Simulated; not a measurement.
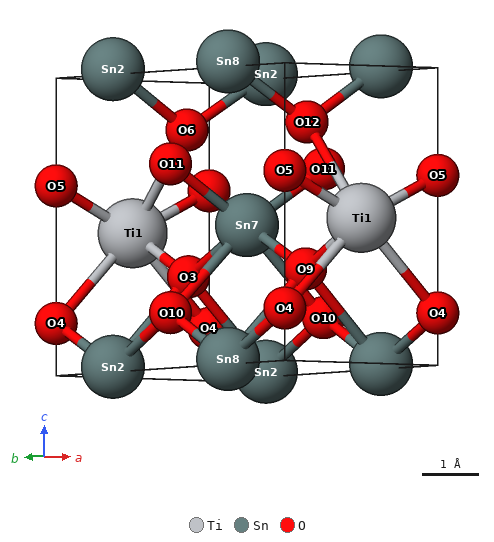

**Figure 1.** The structure (ball-and-stick view of the cell of the calculation, seen at an oblique angle; atoms are numbered from 1 in the order of the input). An atom can appear more than once, as a periodic image.

Band-structure calculation, with input and output: TiSn$_{3}$O$_{8}$

System: TiSn$_{3}$O$_{8}$ (12 atoms in the cell).
Method: DFT, r2SCAN, plane waves, PAW, no spin polarisation.

The structure was built on a prototype by a generator; it need not be a known phase. The geometry comes from this level: r2SCAN. Figures and captions count atoms from 1; the log counts them from 0 in places.

Input file
```yaml
crystal:
  lattice:
    - [3.3709426196, 0.0, 0.0]
    - [0.0, 7.2887863803, 0.0]
    - [0.0, 0.0, 5.4004534141]
  atoms:
    - { symbol: Ti, position: [0.5, 0.0, 0.4874270253] }
    - { symbol: Sn, position: [0.0, 0.751747904, 0.0176107956] }
    - { symbol: O, position: [0.5, 0.7559831393, 0.3285535631] }
    - { symbol: O, position: [0.0, 0.0, 0.1759865942] }
    - { symbol: O, position: [0.0, 0.0, 0.6383451169] }
    - { symbol: O, position: [0.5, 0.762569976, 0.8220429153] }
    - { symbol: Sn, position: [0.5, 0.5, 0.4890439848] }
    - { symbol: Sn, position: [0.0, 0.248252096, 0.0176107956] }
    - { symbol: O, position: [0.5, 0.2440168607, 0.3285535631] }
    - { symbol: O, position: [0.0, 0.5, 0.1863772097] }
    - { symbol: O, position: [0.0, 0.5, 0.6864055208] }
    - { symbol: O, position: [0.5, 0.237430024, 0.8220429153] }
kpoints:
  mp_grid: { grid: [8, 4, 6] }
  band_path:
    path:
      - [0.0, 0.0, 0.0]
      - [0.5, 0.0, 0.0]
      - [0.5, 0.5, 0.0]
      - [0.0, 0.5, 0.0]
      - [0.0, 0.0, 0.5]
      - [0.5, 0.0, 0.5]
      - [0.5, 0.5, 0.5]
      - [0.0, 0.5, 0.5]
      - [0.0, -0.010417, -0.5]
    npoints: 1
hamiltonian:
  xc: r2scan
scf:
  occupations: { method: fixed }
  n_extra_bands: 7
output:
  forces: true
  stress: true
  eigenvalues: true
```

What the program printed
```
scf.n_extra_bands = 7 over 51 filled bands (N_el = 102.0): the run solves 58 bands
Engine: dft, x86_64-unknown-linux-gnu
Pseudopotentials: kind: paw
Pseudopotential: Ti, paw, valence charge 12, recommended cutoff 500 eV (meta_gga), Ti.paw
Pseudopotential: Sn, paw, valence charge 14, recommended cutoff 500 eV (meta_gga), Sn.paw
Pseudopotential: O, paw, valence charge 6, recommended cutoff 500 eV (meta_gga), O.paw
Functional definition: r2SCAN
  parameter k0 = 0.174
  parameter k1 = 0.065
  parameter a1 = 4.9479
  exchange = r2scan_x(k0 = k0, k1 = k1, a1 = a1)
  correlation = r2scan_c
Crystal: 12 atoms, lattice volume = 132.690 Å³
Basis set: ecut = 500 eV, 3381 PW (Γ), exchange–correlation on 100×216×160 points (64 copies of the dense FFT grid, shifted against one another)
Bands: 58, of which v1, the nominal top of the filled ones, is band 51 counted from 1 (50 counted from 0)
Symmetry: 4 space group operations
Space group: Pmm2 (ITA 25), of the structure as read, at distance tolerance 5.1e-5 Å
k-points: 60 of 192 (time reversal used)
Non-local potential: Ti, projectors of the file, l = 0: 3, l = 1: 2, l = 2: 3, l = 3: 1
Non-local potential: Sn, projectors of the file, l = 0: 2, l = 1: 2, l = 2: 2, l = 3: 2
Non-local potential: O, projectors of the file, l = 0: 2, l = 1: 2, l = 2: 1
PAW form: soft (Blöchl's): semilocal exchange-correlation on the pseudo side does not see the compensation charge
PAW frozen core: Ti, regenerated for the run's functional (the file was generated under x = pbe(κ = 0.804, μ = 0.2195149727645171), c = pbe(β = 0.06672455060314922))
PAW frozen core: Sn, regenerated for the run's functional (the file was generated under x = pbe(κ = 0.804, μ = 0.2195149727645171), c = pbe(β = 0.06672455060314922))
PAW frozen core: O, regenerated for the run's functional (the file was generated under x = pbe(κ = 0.804, μ = 0.2195149727645171), c = pbe(β = 0.06672455060314922))
PAW one-centre angular grid: Ti, 590 points (default); XC on 160 Gauss nodes
PAW one-centre angular grid: Sn, 590 points (default); XC on 249 of its mesh's 2787 points in the sphere
PAW one-centre angular grid: O, 302 points (default); XC on 160 Gauss nodes
Initial density: superposition of atomic densities (neutral atoms: chi_scale 0, normalization atom), corrected by the library's trained network
Initial wavefunctions: pseudopotential atomic-orbital guess
Functional: x = r2scan, c = r2scan; τ floored in thin density (d = 2e-4 eV/Å³)
SCF iter   1: F=—  HF=-25172.756525 eV  |F-HF|=—  |Δ(HF+E_count)|=         —  Δρ=1.70e-2  dr2=4.22e-1  dr2_τ=6.05e-1  ethr=1.77e-3  ⟨swp⟩=4.5  Hψ=11875  notcnv=0  defer=293
preconditioner: auto → Resta (q_TF=auto, 2.611 Å⁻¹)  ε∞=4.8  [insulator: Δε(μ)=2.579 eV  Ē_g=16.084 eV  n_scr=44 (ndim 8)  ℏωp=31.3 eV  f_vac=0.022  ε∞_Penn≈4.8]
SCF iter   2: F=—  HF=-25172.954438 eV  |F-HF|=—  |Δ(HF+E_count)|=   1.98e-1  Δρ=9.58e-3  dr2=8.38e-2  dr2_τ=2.08e-2  ethr=4.14e-4  ⟨swp⟩=3.0  Hψ=7441  notcnv=0  defer=263
SCF iter   3: F=—  HF=-25172.947432 eV  |F-HF|=—  |Δ(HF+E_count)|=   7.01e-3  Δρ=4.59e-3  dr2=1.84e-2  dr2_τ=1.24e-3  ethr=8.21e-5  ⟨swp⟩=2.2  Hψ=5107  notcnv=0  defer=263
SCF iter   4: F=—  HF=-25172.946720 eV  |F-HF|=—  |Δ(HF+E_count)|=   7.11e-4  Δρ=1.78e-3  dr2=3.19e-3  dr2_τ=4.77e-4  ethr=1.80e-5  ⟨swp⟩=2.0  Hψ=4958  notcnv=0  defer=300
SCF iter   5: F=—  HF=-25172.945558 eV  |F-HF|=—  |Δ(HF+E_count)|=   1.16e-3  Δρ=4.02e-4  dr2=1.54e-4  dr2_τ=1.92e-5  ethr=3.12e-6  ⟨swp⟩=2.0  Hψ=5173  notcnv=0  defer=300
SCF iter   6: F=—  HF=-25172.945578 eV  |F-HF|=—  |Δ(HF+E_count)|=   2.05e-5  Δρ=1.46e-4  dr2=2.93e-5  dr2_τ=3.61e-6  ethr=1.51e-7  ⟨swp⟩=2.0  Hψ=5449  notcnv=0  defer=157
SCF iter   7: F=—  HF=-25172.946125 eV  |F-HF|=—  |Δ(HF+E_count)|=   5.47e-4  Δρ=5.25e-5  dr2=4.70e-6  dr2_τ=2.30e-7  ethr=2.87e-8  ⟨swp⟩=2.0  Hψ=5081  notcnv=0  defer=150
SCF iter   8: F=—  HF=-25172.946125 eV  |F-HF|=—  |Δ(HF+E_count)|=   1.45e-7  Δρ=2.13e-5  dr2=6.20e-7  dr2_τ=6.72e-8  ethr=4.60e-9  ⟨swp⟩=2.0  Hψ=5197  notcnv=0  defer=150
SCF iter   9: F=-25172.946125 eV  HF=-25172.946125 eV  |F-HF|=2.57e-8  |Δ(HF+E_count)|=   7.10e-8  Δρ=7.36e-6  dr2=8.24e-8  dr2_τ=4.67e-9  ethr=9.80e-11  ⟨swp⟩=12.0  Hψ=16437  notcnv=0
SCF 1 converged in 9 iterations: F = -25172.946125 eV  dr2 = 8.24e-8
  greatest PAW one-centre occupation: 0.999 electrons in one spin orbital (limit 2), on the Ti atom at site 0 (counted from 0), in its partial waves of l = 0
NSCF: frozen V_eff on 9 k-points
SCF converged after 9 iterations
Free energy (F): -25172.946125 eV
Harris-Foulkes:  -25172.946125 eV  (|F-HF|=2.57e-8)
Internal energy: -25172.946125 eV  (E = F + TS)
E sigma→0 (E₀):  -25172.946125 eV
Fermi energy:    9.833106 eV
--- Per-component energies (eV) ---
  E_band       = -360.573083
  E_kinetic    = 2254.278861
  E_local      = -5266.139443  (includes V_loc(G=0)·N_el)
  E_nonlocal   = 293.226459
  E_hartree    = 2589.364560
  E_xc         = -1796.900990
  E_vxc        = -1282.378822  (∫ρ·V_xc dr)
  E_paw        = -14849.170918  (= ΣΔE_a)
  E_vpaw       = -1619.687389  (= ΣTr[D̂ρ^β])
  E_aug_tail   = 0.007981  (compensation charges beyond the density's cutoff)
  E_vtau       = 81.388984  (kinetic-family band-sum trace: ∫τ·v_τ [+ j·A + Jᵃ·Aᵃ] dr)
  E_ewald      = -8399.309610
  E_core_change = 1.696975  (= ΣΔE_core)
  E_smearing   = -0.000000  (= −TS)
  E_closure    = -0.000000  (closes the sum)
  Σ components = -25172.946125   (vs F -25172.946125, Δ=0.00e0)
--- Forces (eV/Å), atoms counted from 1 ---
  atom   1  Ti     0.00000000     0.00000000    -0.00134822
  atom   2  Sn     0.00000000     0.00308916    -0.00029701
  atom   3  O      0.00000000    -0.00114387     0.00021014
  atom   4  O      0.00000000    -0.00000000     0.00103695
  atom   5  O      0.00000000    -0.00000000    -0.00096623
  atom   6  O      0.00000000    -0.00040682    -0.00061218
  atom   7  Sn     0.00000000    -0.00000000     0.00011859
  atom   8  Sn     0.00000000    -0.00308916    -0.00029701
  atom   9  O      0.00000000     0.00114387     0.00021014
  atom  10  O      0.00000000    -0.00000000     0.00046813
  atom  11  O      0.00000000     0.00000000     0.00190285
  atom  12  O      0.00000000     0.00040682    -0.00061218
  max |Σ_I F_I| component: 1.86e-4 eV/Å
--- Stress (GPa, compression-positive) ---
        0.038147       0.000000       0.000000
        0.000000       0.032101       0.000000
        0.000000       0.000000       0.019909
  P = ⅓ Tr σ = 0.0301 GPa (0.301 kbar)
--- Band table (eV; the first three rows and the last of 60) ---
  k-point 0: bands = ["-48.8414", "-24.0549", "-24.0038", "-23.9026", "-11.7707", "-11.5155", "-11.3896", "-11.2862", "-11.1053", "-10.9644", "-10.9418", "-10.8619", "-10.8187", "-10.8101", "-10.8028", "-10.7324", "-10.7224", "-10.6180", "-10.5865", "-10.0687", "-8.4011", "-8.1792", "-7.8572", "-7.5151", "-7.4716", "-7.1895", "-6.3697", "3.0493", "3.0832", "4.6832", "4.8047", "5.5448", "5.5577", "6.4691", "6.5692", "6.7785", "6.8550", "7.1148", "7.3689", "7.9503", "8.0067", "8.3686", "8.3810", "8.5721", "8.5919", "8.6770", "8.8408", "9.1812", "9.3978", "9.5077", "9.7587", "12.3511", "13.2866", "13.4957", "14.4315", "15.0446", "15.2253", "15.7504"]
  k-point 1: bands = ["-48.8414", "-24.0550", "-24.0038", "-23.9026", "-11.7631", "-11.5394", "-11.4010", "-11.2732", "-11.0921", "-10.9625", "-10.9389", "-10.8635", "-10.8208", "-10.8129", "-10.8044", "-10.7292", "-10.7202", "-10.6173", "-10.5866", "-9.9892", "-8.3844", "-8.1475", "-8.1416", "-7.5259", "-7.4197", "-7.1227", "-6.3630", "3.1493", "3.2776", "4.7316", "4.9591", "5.6111", "5.6232", "6.4353", "6.4858", "6.8264", "6.8742", "7.0909", "7.3665", "7.9155", "8.0166", "8.0179", "8.3092", "8.3517", "8.5556", "8.5637", "8.8395", "9.0400", "9.2906", "9.4066", "9.7773", "12.7742", "13.3047", "13.4918", "14.4720", "15.0105", "15.2525", "15.8631"]
  k-point 2: bands = ["-48.8414", "-24.0552", "-24.0038", "-23.9026", "-11.7431", "-11.5863", "-11.4213", "-11.2534", "-11.0683", "-10.9587", "-10.9324", "-10.8672", "-10.8248", "-10.8186", "-10.8077", "-10.7228", "-10.7160", "-10.6159", "-10.5869", "-9.7724", "-8.7130", "-8.1383", "-8.0365", "-7.6641", "-7.5675", "-6.9354", "-6.3494", "3.3624", "3.7669", "4.8558", "5.3018", "5.7310", "5.8399", "6.2732", "6.3853", "6.7953", "6.9376", "7.0445", "7.2256", "7.2494", "7.9507", "7.9718", "8.0525", "8.1511", "8.4800", "8.5031", "8.6940", "8.7633", "8.9200", "9.4240", "9.8147", "13.3400", "13.4000", "13.6605", "14.5299", "14.8838", "15.3219", "16.0554"]
  k-point 59: bands = ["-48.8314", "-24.1153", "-24.0270", "-23.9935", "-11.7286", "-11.5376", "-11.5086", "-11.3020", "-11.2115", "-11.0767", "-11.0609", "-10.8190", "-10.8173", "-10.7834", "-10.7635", "-10.6694", "-10.6654", "-10.6599", "-10.6512", "-8.1865", "-7.9809", "-7.9123", "-7.6375", "-7.2613", "-7.1164", "-7.0947", "-6.9839", "2.8086", "2.8753", "2.8838", "4.7414", "4.8466", "4.8521", "5.4663", "6.2486", "6.3991", "6.7264", "6.7751", "6.9960", "7.1664", "7.3115", "7.7377", "7.8356", "8.1231", "8.4543", "8.6439", "8.8612", "8.9506", "9.1456", "9.1561", "9.3287", "13.2297", "13.9434", "14.1733", "14.2185", "15.9092", "16.0572", "16.2118"]
```

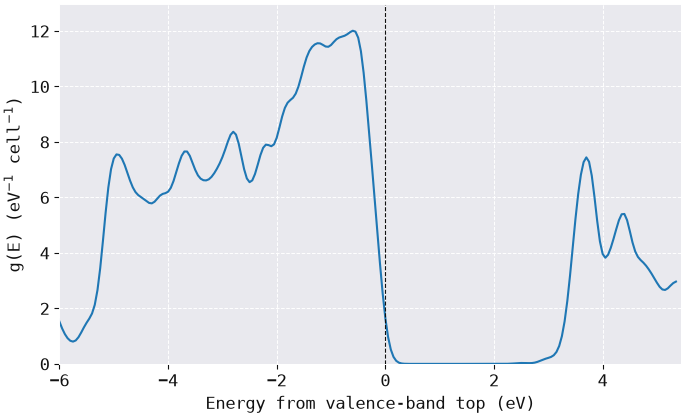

**Figure 2.** Density of states (the curve is built from the levels of the k mesh with Gaussians 0.3 eV wide, which also blur the band edges), with energies from the valence-band top. There is a gap of 2.52 eV on the k-point mesh. Small ripples come from the finite k-point mesh.

Summary

| quantity | value |
| --- | --- |
| outcome | converged |
| space group (tolerance 0.01 Å) | Pmm2 (25) |
| electrons treated | 102 |
| free energy | −25172.9461 eV |
| Fermi energy | 9.833 eV |
| gap on the k-point mesh | 2.52 eV |
| pressure | 0.03 GPa |
| largest force (length of the vector) | 0.003 eV/Å |
| hardware | 1 × NVIDIA H100 80GB HBM3, 2 threads of AMD EPYC (Zen 3), 144 GiB of memory available, shared host |
| wall time | 4.5 s (CPU time 7 s) |
| peak memory | 1.4 GiB |
